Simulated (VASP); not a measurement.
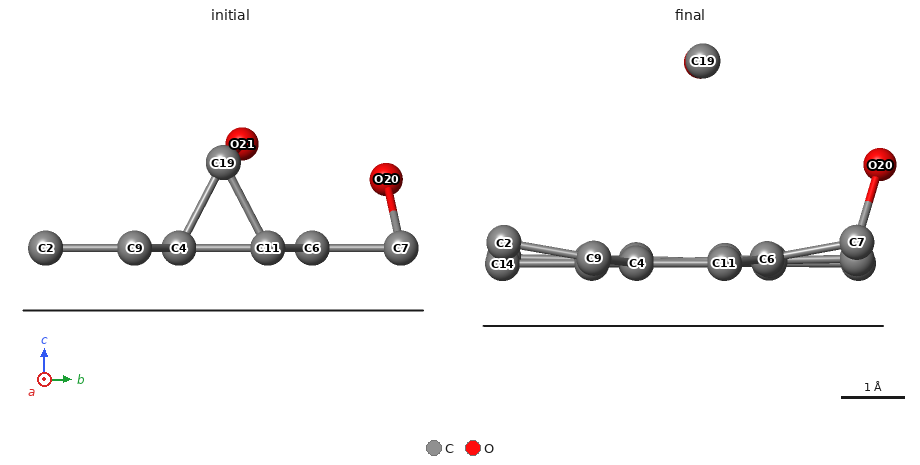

The structure of a slab of composition C19O2 before (left) and after (right) a relaxation, at one scale.

The picture is a ball-and-stick view of the cell of the calculation, outlined in the plane, without the vacuum (origin shifted), seen along the a axis.

The run lets the atoms move in a fixed cell.

The calculation used Kohn-Sham DFT of a periodic cell, PBEsol, VASP PAW PBE potentials, recommended (VASP).

Input
```
PREC = Accurate
ENCUT = 520
EDIFF = 1E-6
ISMEAR = -1
SIGMA = 0.02
LREAL = Auto
LASPH = True
NELM = 100
ALGO = Fast
ISIF = 2
LWAVE = False
LCHARG = False
GGA = PS
IBRION = 2
NSW = 80
EDIFFG = -0.03
```

Run as
```bash
cat potpaw_PBE.64/C/POTCAR potpaw_PBE.64/O/POTCAR > POTCAR
mpirun -np 1 vasp_std > vasp.out
```

> Describe what moved and what it gained.

The relaxation stopped without meeting its thresholds, so the last structure isn't shown to be converged. A C atom moves most relative to the layer's centre: 1.66 Å at 11° to the normal (+c side). By element the largest moves are C 1.66 Å, O 1.31 Å. The lattice vectors keep their values. Near-neighbour distances that change, for instance: C–C 1.544 → 3.412 Å, C–C 1.544 → 3.216 Å, C–O 1.669 → 2.436 Å, C–O 1.669 → 1.454 Å. Bonds break, among them: C–C (1.54 → 3.22 Å), C–C (1.54 → 3.41 Å). Among the angles between lasting bonds that change: C–C–O 70.9° → 113.0°, C–C–O 81.8° → 113.2°, C–C–O 135.3° → 113.1°. The energy falls by 10.447 eV per cell of the calculation in 79 geometry steps. The largest force component goes from 9.1 to 0.054 eV/Å. At step 1 the optimiser overshot: the energy rose above the start, and later steps came back.

Time and hardware: the PBEsol relaxation behind this (21 atoms in its input) lasted 70 min of wall time on one MPI rank of Intel Xeon 6975P-C (Granite Rapids). The host was shared, so the time is rough.
